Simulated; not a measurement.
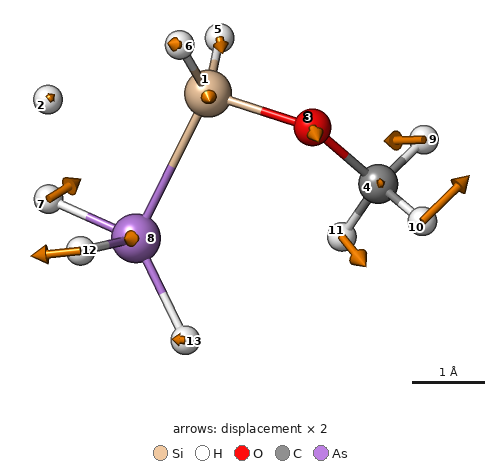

This is a constrained relaxation of CH$_{9}$AsOSi. The starting structure is drawn; orange arrows show the displacements, 2 times their true length. The two geometries are superimposed by the best rigid fit.

A ball-and-stick model, seen face on.

The reaction that was planned forms Si1–As8, H2–H7 and breaks Si1–H2, H7–As8 (atoms numbered from 1 in input order).

Computed with RKS PBE0-D4/def2-SVP. Set-up: held fixed: the distance between atoms 1 (Si) and 8 (As), the distance between atoms 2 (H) and 7 (H), the distance between atoms 1 (Si) and 2 (H), the distance between atoms 7 (H) and 8 (As), counting from 1; force threshold 0.04 eV/Å; at most 150 steps.

Q: What happened in the run?

A: The largest move after the best rigid fit is that of H10, 0.49 Å. By element the largest moves are H 0.49 Å, O 0.16 Å, As 0.14 Å, Si 0.13 Å, C 0.06 Å. Near-neighbour distances that change, for instance: Si1–O3 1.635 → 1.678 Å, As8–H12 1.473 → 1.501 Å, As8–H13 1.602 → 1.575 Å, Si1–H6 1.456 → 1.480 Å. Among the angles between lasting bonds that change: Si1–As8–H12 97.1° → 105.8°, H12–As8–H13 90.3° → 97.3°, O3–Si1–H6 95.4° → 101.6°. Among other motions, groups turn about O3–C4 by about 30°. The energy falls by 5.03 kcal/mol in 12 accepted moves (13 points after the start). Largest force component left free by the constraints: 1 eV/Å at the start, 0.019 eV/Å at the end. The line search rejected the trial step at point 3 of the run, counted from 0. Cost: 19 s on 8 threads of Arm Neoverse V1 (shared host).
